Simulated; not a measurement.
Run report: Ru, geometry relaxation (part 1 of 2)

The run: geometry relaxation of Ru (P6₃/mmc, 2 atoms in the cell). Method and program: DFT, PBE, PAW with the program's default frozen-core files, scalar-relativistic, no spin polarisation.

The structure was built on a prototype by a generator; it need not be a known phase. It belongs to a series of runs on one base structure; here: bulk cell relaxed.

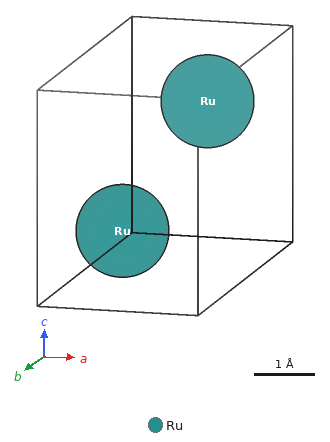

The input geometry (spheres-only view of the cell of the calculation, seen at an oblique angle).

### Input file
```yaml
crystal:
  lattice:
    - [2.6974396414, 0.0, 0.0]
    - [-1.3487198207, 2.3360512546, 0.0]
    - [0.0, 0.0, 4.3698522191]
  atoms:
    - { symbol: Ru, position: [0.3333333333, 0.6666666667, 0.25] }
    - { symbol: Ru, position: [0.6666666667, 0.3333333333, 0.75] }
kpoints:
  mp_grid: { grid: [18, 18, 10] }
scf:
  occupations: { method: fermi_dirac, width: 0.1 }
hamiltonian:
  xc: pbe
  pseudopotentials: { kind: paw }
output:
  forces: true
  stress: true
relax:
  f_tol: 0.005
  max_steps: 40
  cell: {}
```

Run as:
```bash
dft run input.yaml --threads 2 --pin off --max-ram 4096MiB --backend cpu --events-out ev --progress --plain --runs-dir out
```

### The program's output
```
Engine: dft, x86_64-unknown-linux-gnu
Pseudopotentials: kind: paw
Pseudopotential: Ru, paw, valence charge 16, recommended cutoff 420 eV (normal), Ru.paw
Functional definition: PBE
  parameter kappa = 0.804
  parameter beta = 0.06672455060314922
  exchange = pbe_x(kappa = kappa, mu = beta*pi^2/3)
  correlation = pbe_c(beta = beta)
Crystal: 2 atoms, lattice volume = 27.536 Å³
Basis set: ecut = 420 eV, 549 PW (Γ), exchange–correlation on 40×40×60 points (8 copies of the dense FFT grid, shifted against one another)
Bands: 20, of which v1, the nominal top of the filled ones, is band 16 counted from 1 (15 counted from 0)
Symmetry: 24 space group operations
Space group: P63/mmc (ITA 194), of the structure as read, at distance tolerance 3.0e-5 Å
k-points: 222 of 3240
Non-local potential: Ru, projectors of the file, l = 0: 3, l = 1: 2, l = 2: 2, l = 3: 1
PAW form: soft (Blöchl's): semilocal exchange-correlation on the pseudo side does not see the compensation charge
PAW one-centre angular grid: Ru, 590 points (default); XC on 64 Gauss nodes
Initial density: superposition of atomic densities (neutral atoms: chi_scale 0, normalization atom), corrected by the library's trained network
Initial wavefunctions: pseudopotential atomic-orbital guess
Functional: x = pbe(κ = 0.804, μ = 0.2195149727645171), c = pbe(β = 0.06672455060314922)
SCF iter   1: F=—  HF=-11757.384815 eV  |F-HF|=—  |Δ(HF+E_count)|=         —  Δρ=6.34e-3  dr2=2.15e-3  ethr=1.77e-3  ⟨swp⟩=5.0  Hψ=40701  notcnv=0  defer=41
automatic band count: the SCF goes on with 24 bands, as 20 were too few: the levels above may hold too much charge
preconditioner: auto → none  [metal: Δε(μ)=0.007 eV  Ē_g=11.369 eV  σ=0.100 eV  W_gap=0.02  n_scr=8 (ndim 8)  ℏωp=28.3 eV  f_vac=0.000  D(μ)=1.65/eV (n_scr^D=22)  sad-step TF]
SCF iter   2: F=—  HF=-11757.386633 eV  |F-HF|=—  |Δ(HF+E_count)|=   1.82e-3  Δρ=3.70e-3  dr2=7.71e-4  ethr=6.73e-6  ⟨swp⟩=2.0  Hψ=8961  notcnv=0  defer=60
SCF iter   3: F=—  HF=-11757.387701 eV  |F-HF|=—  |Δ(HF+E_count)|=   1.07e-3  Δρ=3.07e-4  dr2=1.01e-5  ethr=2.41e-6  ⟨swp⟩=2.2  Hψ=7178  notcnv=0  defer=60
SCF iter   4: F=—  HF=-11757.387676 eV  |F-HF|=—  |Δ(HF+E_count)|=   2.55e-5  Δρ=1.21e-4  dr2=7.19e-7  ethr=3.15e-8  ⟨swp⟩=2.1  Hψ=8786  notcnv=0  defer=60
iter 5 did not close the SCF: its close was put off for the readings that it lacked (scf_convergence_deferred on its scf_iter line)
SCF iter   5: F=-11757.387677 eV  HF=-11757.387677 eV  |F-HF|=1.43e-7  |Δ(HF+E_count)|=   9.84e-7  Δρ=4.18e-5  dr2=6.28e-8  ethr=2.25e-9  ⟨swp⟩=2.1  Hψ=8649  notcnv=0  defer=60
SCF iter   6: F=-11757.387677 eV  HF=-11757.387677 eV  |F-HF|=3.31e-10  |Δ(HF+E_count)|=   1.48e-7  Δρ=2.40e-6  dr2=7.39e-10  ethr=1.96e-10  ⟨swp⟩=3.0  Hψ=18750  notcnv=0
SCF 1 converged in 6 iterations: F = -11757.387677 eV  dr2 = 7.39e-10
  greatest PAW one-centre occupation: 0.998 electrons in one spin orbital (limit 2), on the Ru atom at site 1 (counted from 0), in its partial waves of l = 0
relax step   1: F+E_penalty+E_count = -11757.38767712 eV  Δ(F+E_penalty+E_count) = +0.000e0 eV  max|allowed force component| = 6.245e-17 eV/Å  Δτ_max = 0.0000 Å  P = +0.041 GPa  Ω = 27.536 Å³  (6 SCF iters, dr2 threshold 1.00e-7 eV, accepted)
Crystal: 2 atoms, lattice volume = 27.554 Å³
Basis set: ecut = 420 eV, 537 PW (Γ), exchange–correlation on 40×40×60 points (8 copies of the dense FFT grid, shifted against one another)
Bands: 24, of which v1, the nominal top of the filled ones, is band 16 counted from 1 (15 counted from 0)
Initial density: handed on by an earlier stage of this run
Initial wavefunctions: those handed on with the density
iter 1 solved again at ethr=3.10e-6 eV; its pass at ethr=3.10e-3 eV (dr2=9.92e-4 eV) is discarded
SCF iter   1: F=—  HF=-11757.396634 eV  |F-HF|=—  |Δ(HF+E_count)|=         —  Δρ=2.86e-3  dr2=9.53e-4  ethr=3.10e-6  ⟨swp⟩=2.0  Hψ=31220  notcnv=0
preconditioner: auto → none  [metal: Δε(μ)=0.019 eV  Ē_g=11.379 eV  σ=0.100 eV  W_gap=0.05  n_scr=8 (ndim 8)  ℏωp=28.3 eV  f_vac=0.000  D(μ)=1.73/eV (n_scr^D=22)]
SCF iter   2: F=—  HF=-11757.396579 eV  |F-HF|=—  |Δ(HF+E_count)|=   5.48e-5  Δρ=1.33e-3  dr2=1.89e-4  ethr=2.98e-6  ⟨swp⟩=1.0  Hψ=5328  notcnv=0
SCF iter   3: F=—  HF=-11757.396559 eV  |F-HF|=—  |Δ(HF+E_count)|=   2.07e-5  Δρ=1.38e-4  dr2=3.02e-6  ethr=5.91e-7  ⟨swp⟩=1.0  Hψ=5328  notcnv=0
iter 4 did not close the SCF: its close was put off for the readings that it lacked (scf_convergence_deferred on its scf_iter line)
SCF iter   4: F=-11757.396558 eV  HF=-11757.396558 eV  |F-HF|=4.96e-9  |Δ(HF+E_count)|=   7.59e-7  Δρ=2.95e-5  dr2=8.02e-8  ethr=9.44e-9  ⟨swp⟩=2.0  Hψ=8436  notcnv=0
iter 5 did not close the SCF: its close was put off for the readings that it lacked (scf_convergence_deferred on its scf_iter line)
SCF iter   5: F=-11757.396558 eV  HF=-11757.396558 eV  |F-HF|=1.58e-10  |Δ(HF+E_count)|=   2.38e-8  Δρ=5.98e-6  dr2=2.08e-9  ethr=2.51e-10  ⟨swp⟩=2.3  Hψ=8537  notcnv=0
SCF iter   6: F=-11757.396558 eV  HF=-11757.396558 eV  |F-HF|=1.64e-11  |Δ(HF+E_count)|=  6.77e-10  Δρ=6.44e-7  dr2=4.75e-11  ethr=6.51e-12  ⟨swp⟩=1.4  Hψ=14403  notcnv=0
SCF 2 converged in 6 iterations: F = -11757.396558 eV  dr2 = 4.75e-11
relax step   2: F+E_penalty+E_count = -11757.39655781 eV  Δ(F+E_penalty+E_count) = -8.881e-3 eV  max|allowed force component| = 1.388e-17 eV/Å  Δτ_max = 0.0000 Å  P = +0.297 GPa  Ω = 27.554 Å³  energy of the carried Pulay correction = +2.840e-6 eV  (6 SCF iters, dr2 threshold 2.00e-7 eV, accepted)
Crystal: 2 atoms, lattice volume = 27.575 Å³
iter 1 solved again at ethr=6.81e-7 eV; its pass at ethr=3.10e-3 eV (dr2=2.18e-4 eV) is discarded
SCF iter   1: F=—  HF=-11757.404572 eV  |F-HF|=—  |Δ(HF+E_count)|=         —  Δρ=1.22e-3  dr2=1.64e-4  ethr=6.81e-7  ⟨swp⟩=2.0  Hψ=31318  notcnv=0
preconditioner: auto → none  [metal: Δε(μ)=0.006 eV  Ē_g=11.369 eV  σ=0.100 eV  W_gap=0.01  n_scr=8 (ndim 8)  ℏωp=28.3 eV  f_vac=0.000  D(μ)=1.71/eV (n_scr^D=22)]
SCF iter   2: F=—  HF=-11757.404529 eV  |F-HF|=—  |Δ(HF+E_count)|=   4.29e-5  Δρ=5.65e-4  dr2=3.27e-5  ethr=5.13e-7  ⟨swp⟩=1.0  Hψ=5328  notcnv=0
SCF iter   3: F=—  HF=-11757.404532 eV  |F-HF|=—  |Δ(HF+E_count)|=   2.69e-6  Δρ=5.65e-5  dr2=4.74e-7  ethr=1.02e-7  ⟨swp⟩=1.0  Hψ=5355  notcnv=0
iter 4 did not close the SCF: its close was put off for the readings that it lacked (scf_convergence_deferred on its scf_iter line)
SCF iter   4: F=-11757.404532 eV  HF=-11757.404532 eV  |F-HF|=3.74e-9  |Δ(HF+E_count)|=   5.07e-8  Δρ=1.43e-5  dr2=1.49e-8  ethr=1.48e-9  ⟨swp⟩=2.2  Hψ=8019  notcnv=0
iter 5 did not close the SCF: its close was put off for the readings that it lacked (scf_convergence_deferred on its scf_iter line)
SCF iter   5: F=-11757.404532 eV  HF=-11757.404532 eV  |F-HF|=2.18e-11  |Δ(HF+E_count)|=   6.14e-9  Δρ=2.58e-6  dr2=3.46e-10  ethr=4.64e-11  ⟨swp⟩=2.2  Hψ=8387  notcnv=0
SCF iter   6: F=-11757.404532 eV  HF=-11757.404532 eV  |F-HF|=3.64e-12  |Δ(HF+E_count)|=  7.46e-11  Δρ=3.31e-7  dr2=8.35e-12  ethr=1.08e-12  ⟨swp⟩=1.0  Hψ=14962  notcnv=0
SCF 3 converged in 6 iterations: F = -11757.404532 eV  dr2 = 8.35e-12
relax step   3: F+E_penalty+E_count = -11757.40453176 eV  Δ(F+E_penalty+E_count) = -7.974e-3 eV  max|allowed force component| = 7.401e-17 eV/Å  Δτ_max = 0.0000 Å  P = -0.296 GPa  Ω = 27.575 Å³  energy of the carried Pulay correction = -1.067e-5 eV  (6 SCF iters, dr2 threshold 2.00e-7 eV, accepted)
Crystal: 2 atoms, lattice volume = 27.543 Å³
iter 1 solved again at ethr=5.00e-9 eV; its pass at ethr=3.10e-3 eV (dr2=1.60e-6 eV) is discarded
SCF iter   1: F=—  HF=-11757.404605 eV  |F-HF|=—  |Δ(HF+E_count)|=         —  Δρ=8.91e-5  dr2=1.75e-6  ethr=5.00e-9  ⟨swp⟩=2.0  Hψ=24759  notcnv=0
preconditioner: auto → none  [metal: Δε(μ)=0.005 eV  Ē_g=11.382 eV  σ=0.100 eV  W_gap=0.01  n_scr=8 (ndim 8)  ℏωp=28.3 eV  f_vac=0.000  D(μ)=1.71/eV (n_scr^D=22)]
iter 2 did not close the SCF: its close was put off for the readings that it lacked (scf_convergence_deferred on its scf_iter line)
SCF iter   2: F=-11757.404569 eV  HF=-11757.404569 eV  |F-HF|=9.93e-9  |Δ(HF+E_count)|=   3.56e-5  Δρ=3.83e-5  dr2=1.64e-7  ethr=5.00e-9  ⟨swp⟩=2.1  Hψ=6909  notcnv=0
iter 3 did not close the SCF: its close was put off for the readings that it lacked (scf_convergence_deferred on its scf_iter line)
SCF iter   3: F=-11757.404569 eV  HF=-11757.404569 eV  |F-HF|=2.76e-10  |Δ(HF+E_count)|=   1.54e-8  Δρ=9.96e-6  dr2=1.32e-8  ethr=5.11e-10  ⟨swp⟩=1.0  Hψ=5328  notcnv=0
iter 4 did not close the SCF: its close was put off for the readings that it lacked (scf_convergence_deferred on its scf_iter line)
SCF iter   4: F=-11757.404569 eV  HF=-11757.404569 eV  |F-HF|=2.73e-11  |Δ(HF+E_count)|=   2.02e-9  Δρ=7.85e-7  dr2=3.32e-11  ethr=4.13e-11  ⟨swp⟩=2.5  Hψ=8914  notcnv=0
iter 5 did not close the SCF: its close was put off for the readings that it lacked (scf_convergence_deferred on its scf_iter line)
SCF iter   5: F=-11757.404569 eV  HF=-11757.404569 eV  |F-HF|=3.64e-12  |Δ(HF+E_count)|=  3.27e-11  Δρ=9.86e-8  dr2=1.55e-12  ethr=1.00e-12  ⟨swp⟩=1.1  Hψ=5372  notcnv=0
SCF iter   6: F=-11757.404569 eV  HF=-11757.404569 eV  |F-HF|=0.00e0  |Δ(HF+E_count)|=  3.64e-12  Δρ=1.91e-8  dr2=2.47e-14  ethr=1.00e-12  ⟨swp⟩=1.0  Hψ=11544  notcnv=0
SCF 4 converged in 6 iterations: F = -11757.404569 eV  dr2 = 2.47e-14
relax step   4: F+E_penalty+E_count = -11757.40456901 eV  Δ(F+E_penalty+E_count) = -3.725e-5 eV  max|allowed force component| = 2.313e-17 eV/Å  Δτ_max = 0.0000 Å  P = +0.063 GPa  Ω = 27.543 Å³  energy of the carried Pulay correction = +3.267e-6 eV  (6 SCF iters, dr2 threshold 2.00e-7 eV, accepted)
Crystal: 2 atoms, lattice volume = 27.549 Å³
iter 1 solved again at ethr=1.52e-10 eV; its pass at ethr=3.10e-3 eV (dr2=4.88e-8 eV) is discarded
```

The run behind this (2 atoms in its input) needed 9.1 s on 2 threads of Intel Xeon 6975P-C (Granite Rapids), with a peak memory of 0.46 GiB. The host was shared, so the time is rough. The program was a development build.
